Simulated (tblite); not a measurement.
**Run report: C5H15NSi, geometry relaxation (part 1 of 4)**

- system: C5H15NSi, SMILES CNC(C)(C)[SiH2]C
- method: GFN2-xTB geometry optimisation, gas phase (tblite 0.8.0)

It belongs to a series of runs on one base structure; here: H on C replaced by CH3.

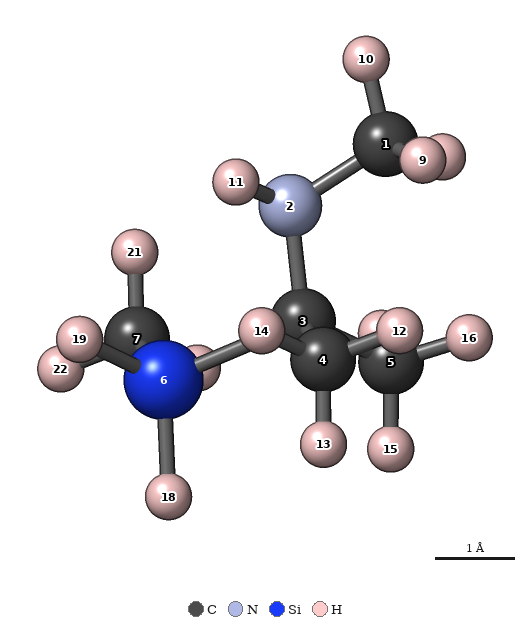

Fig. 1: The starting structure (ball-and-stick view, seen at a tilt; atoms are numbered from 1 in the order of the input).

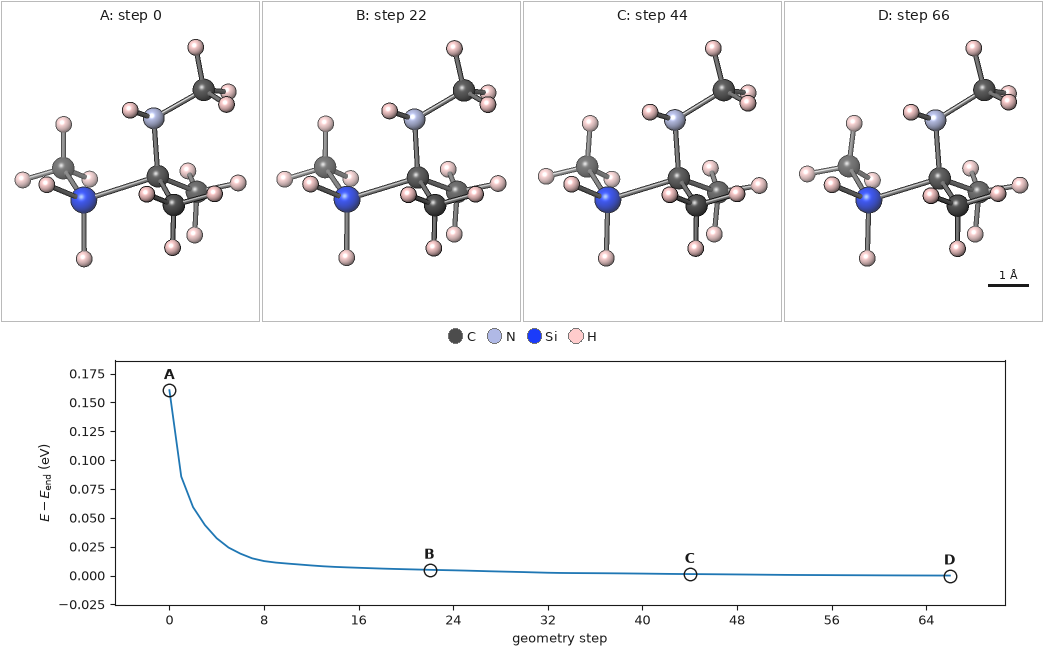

Fig. 2: Frames of the relaxation (ball-and-stick view, seen at a tilt) above the curves, on which the letters mark them (steps are counted from 0).

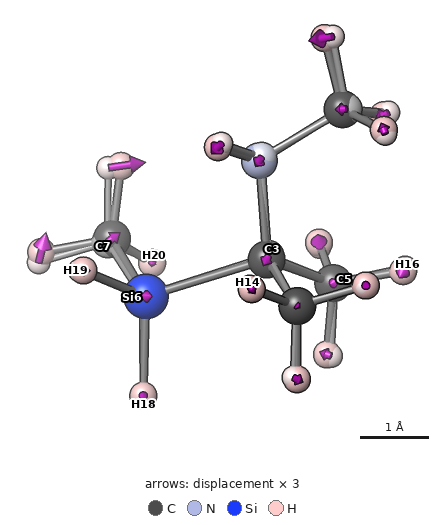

Fig. 3: Start (faint) and end (solid) with the displacements as pink arrows, magnified 3 times (ball-and-stick view, seen at a tilt). The two geometries are laid on each other by the best rigid fit. After 66 geometry steps the energy has fallen by 0.161 eV. Largest force component: 1.5 eV/Å at the start, 0.008 eV/Å at the end. The largest move after the best rigid fit is that of H21, 0.19 Å. By element the largest moves are H 0.19 Å, C 0.08 Å, N 0.07 Å, Si 0.06 Å. Among the contacts that change: C3–Si6 2.015 → 1.925 Å, Si6–C7 1.855 → 1.893 Å, C3–C4 1.563 → 1.534 Å, Si6–H19 1.497 → 1.471 Å. Among the angles that change: N2–C3–C5 113.3° → 110.0°, C4–C3–Si6 108.3° → 111.3°, N2–C1–H8 112.2° → 109.5°. (Atoms are counted from 1 in the order of the input.)

The input and output of the run follow.

The input:
```
{"job": {"kind": "relax", "xc": "GFN2-xTB", "basis": "xTB"}, "charge": 0, "multiplicity": 1}
C     -1.850300    -1.188500     1.060900
N     -0.723500    -0.274400     1.043500
C     -0.282800     0.184600    -0.283200
C     -1.298700     1.207800    -0.887700
C     -0.049500    -0.965900    -1.278200
Si     1.460600     1.142400     0.041000
C      2.717400    -0.036700     0.726400
H     -1.622200    -2.129700     0.573100
H     -2.740900    -0.744600     0.602700
H     -2.118500    -1.426400     2.103700
H     -0.947300     0.527100     1.636000
H     -2.262700     0.722500    -1.103600
H     -0.927400     1.633100    -1.804700
H     -1.486800     2.031000    -0.193300
H      0.407100    -0.589300    -2.209900
H     -0.988400    -1.456300    -1.554000
H      0.620600    -1.724100    -0.865700
H      1.926500     1.704900    -1.251200
H      1.202400     2.259200     1.003300
H      2.920100    -0.855300     0.036300
H      2.369000    -0.472600     1.675500
H      3.664800     0.470700     0.928100
```

The first line tells a small driver script what to run in tblite; the rest is the geometry in Å.

Launched with:
```bash
OMP_NUM_THREADS=1 python <driver script> task.json out
```

Output:
```
step      E/eV     max force
  0    -625.34424    1.613
  1    -625.41910    0.702
  2    -625.44561    0.347
  3    -625.46111    0.329
  4    -625.47259    0.320
  5    -625.48062    0.181
  6    -625.48589    0.218
  7    -625.48997    0.169
  8    -625.49234    0.115
  9    -625.49365    0.062
 10    -625.49452    0.055
 11    -625.49532    0.053
 12    -625.49613    0.065
 13    -625.49685    0.054
 14    -625.49739    0.040
 15    -625.49779    0.041
 16    -625.49815    0.048
 17    -625.49851    0.054
 18    -625.49886    0.044
 19    -625.49915    0.037
 20    -625.49941    0.037
 21    -625.49967    0.037
 22    -625.49991    0.034
 23    -625.50013    0.033
 24    -625.50034    0.040
 25    -625.50058    0.037
 26    -625.50086    0.045
 27    -625.50115    0.040
 28    -625.50140    0.030
 29    -625.50164    0.034
 30    -625.50189    0.040
 31    -625.50218    0.046
 32    -625.50245    0.043
 33    -625.50262    0.034
 34    -625.50272    0.020
 35    -625.50278    0.018
 36    -625.50284    0.024
 37    -625.50291    0.030
 38    -625.50299    0.027
 39    -625.50309    0.024
 40    -625.50319    0.027
 41    -625.50331    0.032
 42    -625.50343    0.031
 43    -625.50353    0.022
 44    -625.50360    0.018
 45    -625.50367    0.024
 46    -625.50375    0.027
 47    -625.50384    0.028
 48    -625.50393    0.021
 49    -625.50402    0.027
 50    -625.50412    0.031
 51    -625.50422    0.029
 52    -625.50431    0.023
 53    -625.50438    0.020
 54    -625.50443    0.016
 55    -625.50447    0.016
 56    -625.50452    0.014
 57    -625.50457    0.014
 58    -625.50461    0.019
 59    -625.50465    0.019
 60    -625.50470    0.013
 61    -625.50474    0.014
 62    -625.50478    0.012
 63    -625.50481    0.018
 64    -625.50484    0.017
 65    -625.50487    0.010
 66    -625.50489    0.008
```

Trajectory as extended XYZ (Å, eV, eV/Å), 37 of the 67 frames kept, from step=0 to step=66:
```
22
Properties=species:S:1:pos:R:3:forces:R:3 step=0 energy=-625.34424
C    -1.8503   -1.1885    1.0609   -0.3630   0.1760   0.5390
N    -0.7235   -0.2744    1.0435    0.3090  -0.3500  -0.1970
C    -0.2828    0.1846   -0.2832    0.5240   1.1420  -0.0400
C    -1.2987    1.2078   -0.8877   -0.0980  -0.5850   0.3630
C    -0.0495   -0.9659   -1.2782   -0.0380   0.1090  -0.0440
Si    1.4606    1.1424    0.0410   -1.5310   0.3220  -0.3910
C     2.7174   -0.0367    0.7264    0.5720  -0.6180   0.6670
H    -1.6222   -2.1297    0.5731    0.1750   0.0230  -0.1410
H    -2.7409   -0.7446    0.6027   -0.1900  -0.1350  -0.1410
H    -2.1185   -1.4264    2.1037    0.2210   0.1410  -0.2510
H    -0.9473    0.5271    1.6360    0.1280  -0.1450  -0.3240
H    -2.2627    0.7225   -1.1036    0.2910   0.1030   0.0490
H    -0.9274    1.6331   -1.8047    0.1780   0.0320  -0.2620
H    -1.4868    2.0310   -0.1933    0.0970  -0.1760  -0.0150
H     0.4071   -0.5893   -2.2099   -0.2130  -0.0240   0.4880
H    -0.9884   -1.4563   -1.5540    0.1080   0.1070   0.0570
H     0.6206   -1.7241   -0.8657   -0.1410   0.1820   0.0560
H     1.9265    1.7049   -1.2512   -0.0920  -0.0540   0.1980
H     1.2024    2.2592    1.0033    0.0680  -0.3060  -0.2890
H     2.9201   -0.8553    0.0363    0.0130   0.0750   0.1290
H     2.3690   -0.4726    1.6755    0.1680   0.1200  -0.4070
H     3.6648    0.4707    0.9281   -0.1860  -0.1380  -0.0450
22
Properties=species:S:1:pos:R:3:forces:R:3 step=2 energy=-625.44561
C    -1.8580   -1.1848    1.0686    0.0660   0.0680  -0.1650
N    -0.7133   -0.2829    1.0384    0.1330  -0.0830  -0.1340
C    -0.2697    0.2123   -0.2852   -0.0620  -0.0730  -0.0250
C    -1.2974    1.1967   -0.8817    0.0960   0.0890  -0.0780
C    -0.0506   -0.9591   -1.2752   -0.0390   0.1990   0.2000
Si    1.4203    1.1454    0.0324   -0.1220  -0.2120   0.0190
C     2.7259   -0.0471    0.7379   -0.2390   0.1770  -0.1790
H    -1.6175   -2.1256    0.5704    0.0530   0.1330  -0.0140
H    -2.7477   -0.7492    0.5984   -0.1240  -0.0890  -0.0590
H    -2.1118   -1.4220    2.1006    0.1200   0.0990   0.0730
H    -0.9417    0.5208    1.6243    0.1490  -0.0990  -0.1800
H    -2.2553    0.7233   -1.1021    0.0900  -0.0910   0.0330
H    -0.9236    1.6315   -1.8086    0.0290  -0.0990   0.0340
H    -1.4838    2.0245   -0.1937    0.0480  -0.1090   0.0140
H     0.4011   -0.5890   -2.1961   -0.0320   0.0840   0.1110
H    -0.9856   -1.4520   -1.5514    0.0200   0.1500   0.1050
H     0.6157   -1.7174   -0.8630   -0.0850   0.1570   0.1170
H     1.9227    1.7032   -1.2447   -0.1280  -0.0370   0.1330
H     1.2038    2.2498    0.9940   -0.0330  -0.1220  -0.1430
H     2.9213   -0.8545    0.0401    0.0450  -0.0410   0.0540
H     2.3732   -0.4719    1.6680    0.0260  -0.1070   0.0810
H     3.6615    0.4675    0.9275   -0.0100   0.0030   0.0040
22
Properties=species:S:1:pos:R:3:forces:R:3 step=4 energy=-625.47259
C    -1.8574   -1.1795    1.0632    0.0580   0.0130  -0.0610
N    -0.7029   -0.2905    1.0290   -0.0800  -0.0050  -0.0570
C    -0.2694    0.2182   -0.2873   -0.1550  -0.2160   0.0130
C    -1.2922    1.1964   -0.8834   -0.0270   0.0410  -0.0350
C    -0.0532   -0.9461   -1.2643   -0.0080  -0.0300  -0.0410
Si    1.3995    1.1350    0.0301    0.2970  -0.1030   0.0580
C     2.7165   -0.0428    0.7340   -0.0850   0.0000  -0.0310
H    -1.6125   -2.1169    0.5679    0.0220  -0.0020  -0.0440
H    -2.7571   -0.7563    0.5935    0.0090  -0.0390  -0.0010
H    -2.1014   -1.4136    2.1021    0.1090   0.1110  -0.0500
H    -0.9300    0.5127    1.6094    0.1350   0.0210  -0.0020
H    -2.2469    0.7180   -1.0996    0.0260  -0.0960   0.0010
H    -0.9197    1.6254   -1.8093    0.0530  -0.0260  -0.0430
H    -1.4798    2.0164   -0.1925    0.0170   0.0280   0.0500
H     0.3972   -0.5833   -2.1841    0.0410   0.1240  -0.0230
H    -0.9839   -1.4409   -1.5437   -0.0710   0.1210   0.0970
H     0.6090   -1.7052   -0.8541   -0.0110   0.0940   0.1650
H     1.9131    1.7002   -1.2342   -0.1180  -0.0230   0.0410
H     1.2019    2.2391    0.9821   -0.0880  -0.0140  -0.0270
H     2.9242   -0.8562    0.0449   -0.0020  -0.0020   0.0210
H     2.3767   -0.4773    1.6684    0.0060  -0.0360   0.0050
H     3.6579    0.4665    0.9270   -0.1300   0.0380  -0.0380
22
Properties=species:S:1:pos:R:3:forces:R:3 step=6 energy=-625.48589
C    -1.8552   -1.1766    1.0574   -0.0270  -0.0440   0.0100
N    -0.7014   -0.2950    1.0211   -0.0620   0.0370   0.0080
C    -0.2748    0.2135   -0.2881    0.0860   0.0770  -0.0140
C    -1.2908    1.1974   -0.8856   -0.0250  -0.0350   0.0230
C    -0.0548   -0.9409   -1.2614    0.0130  -0.0670  -0.0980
Si    1.4006    1.1242    0.0314    0.0220   0.0170   0.0170
C     2.7088   -0.0431    0.7321    0.1010  -0.1670   0.0980
H    -1.6082   -2.1126    0.5638    0.0090  -0.0690  -0.0430
H    -2.7617   -0.7625    0.5906    0.0440  -0.0030   0.0070
H    -2.0890   -1.4024    2.0998    0.0570   0.0550  -0.0420
H    -0.9153    0.5094    1.6012    0.0870   0.0610   0.0860
H    -2.2410    0.7097   -1.0984   -0.0190  -0.0390  -0.0250
H    -0.9143    1.6206   -1.8122    0.0290  -0.0010  -0.0230
H    -1.4765    2.0133   -0.1892    0.0020   0.0390   0.0000
H     0.3972   -0.5730   -2.1783    0.0410   0.0660  -0.0370
H    -0.9879   -1.4282   -1.5342   -0.1110   0.0210   0.0120
H     0.6048   -1.6933   -0.8392    0.0200   0.0140   0.1110
H     1.9010    1.6974   -1.2267   -0.0570   0.0040  -0.0620
H     1.1955    2.2322    0.9739   -0.0840   0.0120   0.0230
H     2.9255   -0.8574    0.0486   -0.0110  -0.0300  -0.0290
H     2.3789   -0.4821    1.6684   -0.0240  -0.0170   0.0050
H     3.6481    0.4685    0.9244   -0.0890   0.0680  -0.0280
22
Properties=species:S:1:pos:R:3:forces:R:3 step=7 energy=-625.48997
C    -1.8547   -1.1768    1.0552   -0.0150  -0.0340   0.0070
N    -0.7028   -0.2953    1.0186    0.0060   0.0520   0.0080
C    -0.2750    0.2128   -0.2887    0.1100   0.1260  -0.0270
C    -1.2909    1.1974   -0.8861    0.0010  -0.0340   0.0180
C    -0.0550   -0.9409   -1.2629    0.0060  -0.0130  -0.0380
Si    1.4030    1.1205    0.0327   -0.0780   0.0410   0.0030
C     2.7082   -0.0470    0.7334    0.0740  -0.1250   0.0700
H    -1.6066   -2.1129    0.5613    0.0020  -0.0610  -0.0250
H    -2.7620   -0.7646    0.5899    0.0230   0.0070  -0.0040
H    -2.0833   -1.3971    2.0981    0.0230   0.0110  -0.0010
H    -0.9079    0.5100    1.6008    0.0550   0.0380   0.0850
H    -2.2396    0.7057   -1.0987   -0.0100  -0.0060  -0.0220
H    -0.9118    1.6188   -1.8136    0.0010  -0.0030   0.0090
H    -1.4753    2.0134   -0.1881   -0.0050   0.0140  -0.0350
H     0.3984   -0.5676   -2.1777    0.0240   0.0110  -0.0210
H    -0.9923   -1.4232   -1.5306   -0.0680  -0.0020  -0.0200
H     0.6039   -1.6888   -0.8311    0.0050  -0.0040   0.0500
H     1.8953    1.6965   -1.2259   -0.0330   0.0070  -0.0780
H     1.1910    2.2303    0.9719   -0.0700   0.0070   0.0300
H     2.9257   -0.8587    0.0490    0.0030  -0.0630  -0.0440
H     2.3789   -0.4844    1.6689   -0.0290  -0.0390   0.0430
H     3.6424    0.4711    0.9228   -0.0250   0.0680  -0.0060
22
Properties=species:S:1:pos:R:3:forces:R:3 step=9 energy=-625.49365
C    -1.8538   -1.1780    1.0529    0.0410   0.0180  -0.0040
N    -0.7033   -0.2928    1.0166    0.0550   0.0280  -0.0020
C    -0.2718    0.2160   -0.2903    0.0040   0.0360  -0.0080
C    -1.2907    1.1966   -0.8863    0.0130   0.0060  -0.0140
C    -0.0551   -0.9408   -1.2650   -0.0080   0.0450   0.0360
Si    1.4035    1.1188    0.0342   -0.0260   0.0250  -0.0050
C     2.7093   -0.0546    0.7364   -0.0280  -0.0020  -0.0120
H    -1.6052   -2.1157    0.5583   -0.0010  -0.0030   0.0140
H    -2.7613   -0.7661    0.5889    0.0090   0.0040  -0.0110
H    -2.0775   -1.3923    2.0970   -0.0020  -0.0270   0.0180
H    -0.8990    0.5119    1.6046    0.0210  -0.0160   0.0440
H    -2.2386    0.7019   -1.0999    0.0160   0.0150  -0.0080
H    -0.9099    1.6171   -1.8142   -0.0200   0.0020   0.0130
H    -1.4748    2.0141   -0.1890   -0.0150  -0.0040  -0.0500
H     0.4007   -0.5629   -2.1782    0.0000  -0.0530   0.0080
H    -0.9984   -1.4186   -1.5284    0.0300   0.0130  -0.0260
H     0.6029   -1.6849   -0.8222   -0.0320   0.0010  -0.0260
H     1.8886    1.6960   -1.2287   -0.0230  -0.0040  -0.0420
H     1.1835    2.2291    0.9717   -0.0500  -0.0010   0.0280
H     2.9263   -0.8631    0.0474    0.0170  -0.0490  -0.0060
H     2.3776   -0.4888    1.6720   -0.0040  -0.0500   0.0370
H     3.6366    0.4765    0.9213    0.0060   0.0150   0.0140
22
Properties=species:S:1:pos:R:3:forces:R:3 step=11 energy=-625.49532
C    -1.8509   -1.1774    1.0522    0.0320   0.0230   0.0110
N    -0.7003   -0.2901    1.0159    0.0170  -0.0160   0.0120
C    -0.2702    0.2199   -0.2914   -0.0410  -0.0270   0.0190
C    -1.2901    1.1965   -0.8872   -0.0080   0.0240  -0.0200
C    -0.0556   -0.9384   -1.2642   -0.0040   0.0170   0.0150
Si    1.4024    1.1201    0.0345    0.0440   0.0020  -0.0040
C     2.7085   -0.0585    0.7374   -0.0410   0.0260  -0.0180
H    -1.6047   -2.1171    0.5581    0.0110   0.0350   0.0260
H    -2.7598   -0.7664    0.5880    0.0360   0.0010   0.0030
H    -2.0751   -1.3921    2.0972    0.0070  -0.0150  -0.0130
H    -0.8937    0.5117    1.6095    0.0180  -0.0300   0.0130
H    -2.2372    0.7014   -1.1011    0.0060   0.0030  -0.0080
H    -0.9103    1.6169   -1.8140   -0.0040   0.0160  -0.0300
H    -1.4757    2.0146   -0.1926   -0.0220   0.0200  -0.0180
H     0.4017   -0.5646   -2.1780    0.0050  -0.0410   0.0060
H    -0.9992   -1.4158   -1.5293    0.0360   0.0250  -0.0120
H     0.6004   -1.6834   -0.8201   -0.0300  -0.0010  -0.0210
H     1.8842    1.6955   -1.2328   -0.0220  -0.0100  -0.0020
H     1.1769    2.2287    0.9738   -0.0330  -0.0080   0.0160
H     2.9275   -0.8678    0.0467    0.0050   0.0130   0.0430
H     2.3769   -0.4938    1.6751    0.0200  -0.0170  -0.0300
H     3.6340    0.4795    0.9215   -0.0310  -0.0390   0.0110
22
Properties=species:S:1:pos:R:3:forces:R:3 step=13 energy=-625.49685
C    -1.8460   -1.1753    1.0525   -0.0070  -0.0050   0.0220
N    -0.6957   -0.2886    1.0160   -0.0110  -0.0290   0.0170
C    -0.2704    0.2232   -0.2912   -0.0040  -0.0120   0.0140
C    -1.2901    1.1979   -0.8894   -0.0170   0.0170  -0.0060
C    -0.0563   -0.9346   -1.2623    0.0070  -0.0250  -0.0240
Si    1.4028    1.1215    0.0343    0.0080  -0.0070   0.0000
C     2.7050   -0.0611    0.7376   -0.0050   0.0100   0.0040
H    -1.6029   -2.1160    0.5596    0.0340   0.0250   0.0090
H    -2.7556   -0.7666    0.5872    0.0410   0.0160   0.0110
H    -2.0719   -1.3928    2.0966    0.0110   0.0030  -0.0080
H    -0.8867    0.5092    1.6153    0.0200  -0.0150   0.0020
H    -2.2355    0.7010   -1.1030   -0.0170  -0.0060  -0.0150
H    -0.9109    1.6177   -1.8162    0.0080   0.0140  -0.0420
H    -1.4784    2.0165   -0.1977   -0.0230   0.0400   0.0070
H     0.4033   -0.5689   -2.1773    0.0230   0.0050  -0.0090
H    -0.9978   -1.4110   -1.5311   -0.0190   0.0110  -0.0070
H     0.5957   -1.6820   -0.8191   -0.0020  -0.0220   0.0140
H     1.8780    1.6943   -1.2371   -0.0090  -0.0050   0.0180
H     1.1675    2.2272    0.9767   -0.0080  -0.0200  -0.0030
H     2.9290   -0.8717    0.0491   -0.0110   0.0400   0.0340
H     2.3775   -0.5001    1.6760    0.0040   0.0130  -0.0520
H     3.6291    0.4797    0.9227   -0.0240  -0.0470   0.0120
22
Properties=species:S:1:pos:R:3:forces:R:3 step=15 energy=-625.49779
C    -1.8431   -1.1744    1.0536   -0.0040  -0.0150   0.0100
N    -0.6929   -0.2893    1.0168    0.0070  -0.0020  -0.0030
C    -0.2709    0.2245   -0.2906    0.0090   0.0060  -0.0170
C    -1.2909    1.1999   -0.8913   -0.0060   0.0010   0.0020
C    -0.0564   -0.9335   -1.2622    0.0020  -0.0210  -0.0180
Si    1.4030    1.1219    0.0343   -0.0410  -0.0050   0.0010
C     2.7022   -0.0618    0.7376    0.0090   0.0030   0.0070
H    -1.5996   -2.1139    0.5610    0.0370  -0.0080  -0.0090
H    -2.7508   -0.7655    0.5872    0.0100   0.0270   0.0050
H    -2.0693   -1.3931    2.0964    0.0010   0.0030   0.0250
H    -0.8809    0.5067    1.6191    0.0180  -0.0010   0.0040
H    -2.2353    0.7005   -1.1051   -0.0100   0.0080  -0.0140
H    -0.9110    1.6188   -1.8197   -0.0020  -0.0050   0.0000
H    -1.4814    2.0200   -0.2007   -0.0140   0.0170  -0.0080
H     0.4058   -0.5713   -2.1773    0.0250   0.0190  -0.0030
H    -0.9982   -1.4074   -1.5327   -0.0330   0.0000  -0.0090
H     0.5926   -1.6824   -0.8176    0.0020  -0.0240   0.0190
H     1.8736    1.6933   -1.2387    0.0050   0.0030   0.0160
H     1.1612    2.2250    0.9783    0.0060  -0.0170  -0.0060
H     2.9294   -0.8721    0.0522   -0.0130   0.0110  -0.0200
H     2.3777   -0.5036    1.6740   -0.0330   0.0080  -0.0020
H     3.6251    0.4772    0.9244    0.0240  -0.0090   0.0200
```

The GFN2-xTB geometry optimisation behind this (22 atoms in its input) took 0.88 s of wall time on one thread of Arm Neoverse N1, with a peak memory of 0.18 GiB. The host was shared, so the time is rough.
